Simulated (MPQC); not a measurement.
# One shape, several levels: AlH2O2 (SMILES [OH][Al][OH])

Aim: a comparison of 4 runs (UHF/STO-3G, UHF/3-21G, UHF/def2-SVP, UPBE0/def2-SVP) of AlH2O2. 

The results are computed with MPQC 2.3.1.

### Step 1. The molecule

AlH2O2: 5 atoms, total charge 0, spin state doublet. As SMILES, `[OH][Al][OH]`. The shape is that of a PBE0-D4/def2-TZVP optimisation. This is one conformer, not always the lowest.

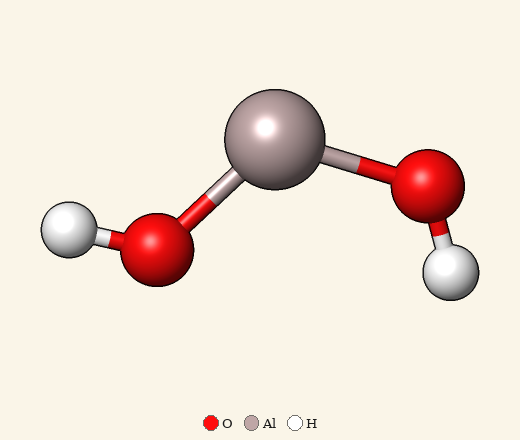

The structure, seen from a chosen angle (oxygen red, aluminium light grey, hydrogen white).

### Step 2. Energy and forces at UHF/STO-3G (run 1)

job.in

```
% emacs should use -*- KeyVal -*- mode
molecule<Molecule>: (
   symmetry = c1
   unit = bohr
   { atoms geometry } = {
      O  [ -2.97348406  -0.61340510  -0.44880995 ]
      Al [ 0.03495993  -1.55921303   0.12283220 ]
      O  [ 2.36102382   0.65819161   0.30235618 ]
      H  [ -3.41983737   1.12589883  -0.67878962 ]
      H  [ 4.09144603   0.24906590   0.62436551 ]
   }
)
basis<GaussianBasisSet>: (
   name = "STO-3G"
   molecule = $:molecule
   basisdir = "."
   puream = yes
)
mpqc: (
   checkpoint = no
   savestate = no
   restart = no
   do_energy = yes
   do_gradient = yes
   optimize = no
   mole<UHF>: (
      molecule = $:molecule
      basis = $:basis
      total_charge = 0
      multiplicity = 2
      memory = 1000000000
      print_evals = yes
      print_npa = yes
      maxiter = 120
      value_accuracy = 1e-08
      guess_wavefunction<UHF>: (
         molecule = $:molecule
         total_charge = 0
         multiplicity = 2
         memory = 1000000000
         value_accuracy = 1e-3
         basis<GaussianBasisSet>: (
            name = "STO-3G"
            molecule = $:molecule
         )
      )
   )
)
```

The basis set STO-3G is read from a file made from the Basis Set Exchange's data (not shown).

On the command line:

```console
mpqc job.in > job.out
```

Log:

```text
MPQC: Massively Parallel Quantum Chemistry
[...]
      USCF::init: total charge = 0
[...]
      iter     1 energy = -386.8494923602 delta = 4.70894e-01
[...]
  <S^2>      = 0.755794
  total scf energy = -387.8500154893
[...]
Value of the MolecularEnergy: -387.8500154893
  Gradient of the MolecularEnergy:
      1   -0.0157146658
      2    0.0368759981
      3   -0.0058729079
      4   -0.0069863632
      5   -0.0003659723
      6   -0.0011415367
      7    0.0521969944
      8   -0.0230841104
      9    0.0106431113
     10   -0.0032747700
     11   -0.0351161003
     12    0.0026463034
[...]
      symmetry = c1
[...]
      nbasis = 21
[...]
    nalpha = 16
    nbeta = 15
[...]
```

Wall time 0.22 s (1 thread of Arm Neoverse V2, shared host).

### Step 3. Energy and gradient at UHF/3-21G (run 2)

input.in

```
% emacs should use -*- KeyVal -*- mode
molecule<Molecule>: (
  symmetry = c1
  unit = angstrom
  { atoms geometry } = {
    O  [ -1.573500 -0.324600 -0.237500 ]
    Al [ 0.018500 -0.825100 0.065000 ]
    O  [ 1.249400 0.348300 0.160000 ]
    H  [ -1.809700 0.595800 -0.359200 ]
    H  [ 2.165100 0.131800 0.330400 ]
  }
)
basis<GaussianBasisSet>: (
  name = "3-21G"
  molecule = $:molecule
  basisdir = "."
  puream = yes
)
mpqc: (
  checkpoint = no
  savestate = no
  restart = no
  do_energy = yes
  do_gradient = yes
  optimize = no
  mole<UHF>: (
    molecule = $:molecule
    basis = $:basis
    total_charge = 0
    multiplicity = 2
    memory = 1000000000
    print_evals = yes
    print_npa = yes
    maxiter = 120
    value_accuracy = 1e-08
    guess_wavefunction<UHF>: (
      molecule = $:molecule
      total_charge = 0
      multiplicity = 2
      memory = 1000000000
      value_accuracy = 1e-3
      basis<GaussianBasisSet>: (
        name = "STO-3G"
        molecule = $:molecule
      )
    )
  )
)
```

The basis set 3-21G is read from a file made from the Basis Set Exchange's data (not shown).

On the command line:

```console
mpqc input.in > input.out
```

Log:

```text
MPQC: Massively Parallel Quantum Chemistry
[...]
      USCF::init: total charge = 0
[...]
      iter     1 energy = -386.8494948851 delta = 4.70894e-01
[...]
  <S^2>      = 0.753209
  total scf energy = -390.7197385594
[...]
Value of the MolecularEnergy: -390.7197385594
  Gradient of the MolecularEnergy:
      1   -0.0073063582
      2   -0.0041836004
      3   -0.0007802311
      4   -0.0006470985
      5    0.0089520065
      6   -0.0009182905
      7    0.0047101274
      8    0.0039952466
      9    0.0003872679
     10    0.0091278371
     11   -0.0041367903
     12    0.0018390103
[...]
      symmetry = c1
[...]
      nbasis = 35
[...]
    nalpha = 16
    nbeta = 15
[...]
```

Run time: 0.72 s. Hardware: 1 thread of Arm Neoverse V2, shared host.

### Step 4. Energy and gradient at UHF/def2-SVP (run 3)

mol.in

```
% AlH2O2
molecule<Molecule>: (
   symmetry = c1
   unit = bohr
   { atoms geometry } = {
      O  [ -2.97348406    -0.61340510    -0.44880995 ]
      Al [ 0.03495993    -1.55921303     0.12283220 ]
      O  [ 2.36102382     0.65819161     0.30235618 ]
      H  [ -3.41983737     1.12589883    -0.67878962 ]
      H  [ 4.09144603     0.24906590     0.62436551 ]
   }
)
basis<GaussianBasisSet>: (
   name = "def2-SVP"
   molecule = $:molecule
   basisdir = "."
   puream = yes
)
mpqc: (
   checkpoint = no
   savestate = no
   restart = no
   do_energy = yes
   do_gradient = yes
   optimize = no
   mole<UHF>: (
      molecule = $:molecule
      basis = $:basis
      total_charge = 0
      multiplicity = 2
      memory = 1000000000
      print_evals = yes
      print_npa = yes
      maxiter = 120
      value_accuracy = 1e-08
      guess_wavefunction<UHF>: (
         molecule = $:molecule
         total_charge = 0
         multiplicity = 2
         memory = 1000000000
         value_accuracy = 1e-3
         basis<GaussianBasisSet>: (
            name = "STO-3G"
            molecule = $:molecule
         )
      )
   )
)
```

The basis set def2-SVP is read from a file made from the Basis Set Exchange's data (not shown).

On the command line:

```console
mpqc -o mol.out mol.in
```

Log:

```text
MPQC: Massively Parallel Quantum Chemistry
[...]
      USCF::init: total charge = 0
[...]
      iter     1 energy = -386.8494923602 delta = 4.70894e-01
[...]
  <S^2>      = 0.752215
  total scf energy = -392.6859476518
[...]
Value of the MolecularEnergy: -392.6859476518
  Gradient of the MolecularEnergy:
      1    0.0005726668
      2   -0.0173852224
      3    0.0016976388
      4   -0.0001700274
      5    0.0004442853
      6   -0.0000886661
      7   -0.0132984030
      8    0.0065316129
      9   -0.0028031245
     10   -0.0018313803
     11    0.0155703964
     12   -0.0017204644
[...]
      symmetry = c1
[...]
      nbasis = 56
[...]
    nalpha = 16
    nbeta = 15
[...]
```

It took 4.5 s on 1 thread of Arm Neoverse V2, shared host; peak memory 0.24 GiB.

### Step 5. Energy and forces at UPBE0/def2-SVP (run 4)

job.in

```
% emacs should use -*- KeyVal -*- mode
molecule<Molecule>: (
    symmetry = c1
    unit = angstrom
    { atoms geometry } = {
        O  [ -1.573500    -0.324600    -0.237500 ]
        Al [ 0.018500    -0.825100     0.065000 ]
        O  [ 1.249400     0.348300     0.160000 ]
        H  [ -1.809700     0.595800    -0.359200 ]
        H  [ 2.165100     0.131800     0.330400 ]
    }
)
basis<GaussianBasisSet>: (
    name = "def2-SVP"
    molecule = $:molecule
    basisdir = "."
    puream = yes
)
mpqc: (
    checkpoint = no
    savestate = no
    restart = no
    do_energy = yes
    do_gradient = yes
    optimize = no
    mole<UKS>: (
        molecule = $:molecule
        basis = $:basis
        total_charge = 0
        multiplicity = 2
        memory = 1000000000
        print_evals = yes
        print_npa = yes
        maxiter = 120
        value_accuracy = 1e-08
        functional<SumDenFunctional>: (
            a0 = 0.25
            coefs = [ 0.75 1 ]
            funcs: [ <PBEXFunctional>: () <PBECFunctional>: () ]
        )
        integrator<RadialAngularIntegrator>: ( grid = xfine )
        guess_wavefunction<UHF>: (
            molecule = $:molecule
            total_charge = 0
            multiplicity = 2
            memory = 1000000000
            value_accuracy = 1e-3
            basis<GaussianBasisSet>: (
                name = "3-21G"
                molecule = $:molecule
            )
        )
    )
)
```

The basis set def2-SVP is read from a file made from the Basis Set Exchange's data (not shown).

On the command line:

```console
mpqc -o job.out job.in
```

Log:

```text
MPQC: Massively Parallel Quantum Chemistry
[...]
      USCF::init: total charge = 0
[...]
      iter     1 energy = -387.9485254895 delta = 2.33356e-01
[...]
  Integrated electron density error = -0.006027215796
  iter     1 energy = -393.5645837907 delta = 1.59844e-01
  Integrated electron density error = -0.005926624738
  iter     2 energy = -393.6604256791 delta = 1.58859e-02
[...]
  Integrated electron density error = -0.000003630008
  iter    24 energy = -393.6687453464 delta = 5.04562e-08
  Integrated electron density error = -0.000003630008
  iter    25 energy = -393.6687453464 delta = 2.88796e-08
  Integrated electron density error = -0.000003630007
  iter    26 energy = -393.6687453463 delta = 1.75881e-08
[...]
  <S^2>      = 0.751663
  total scf energy = -393.6687453463
[...]
  Integrated electron density error = -0.000003632549
  Total Gradient:
[...]
Value of the MolecularEnergy: -393.6687453463
  Gradient of the MolecularEnergy:
      1    0.0036886381
      2    0.0014015923
      3    0.0004746167
      4   -0.0013948006
      5    0.0049245617
      6   -0.0006283636
      7   -0.0003581418
      8   -0.0036972294
      9    0.0002283877
     10    0.0015617445
     11   -0.0032019434
     12    0.0005339708
[...]
        symmetry = c1
[...]
        nbasis = 56
[...]
      nalpha = 16
      nbeta = 15
[...]
```

Wall time 38 s (1 thread of Arm Neoverse V2, shared host); peak memory 0.23 GiB.

### Step 6. All runs side by side

```tsv
run	level	starting guess	integration grid	energy (Eh)	⟨S²⟩	largest force (eV/Å)	wall time
1	UHF/STO-3G	STO-3G	–	-387.850015	0.756	2.985	0.22 s
2	UHF/3-21G	STO-3G	–	-390.719739	0.753	0.524	0.72 s
3	UHF/def2-SVP	STO-3G	–	-392.685948	0.752	0.899	4.5 s
4	UPBE0/def2-SVP	3-21G	xfine	-393.668745	0.752	0.265	38 s
```

### Step 7. What came out

| quantity | value |
| --- | --- |
| run 4: total energy | -393.66875 Eh |
| run 4: ⟨S²⟩ | 0.752 |
| run 4: largest force on an atom | 0.265 eV/Å |

In words: In run 1 the basis is minimal, so the values are rough. All runs together took 44 s, the longest 38 s.
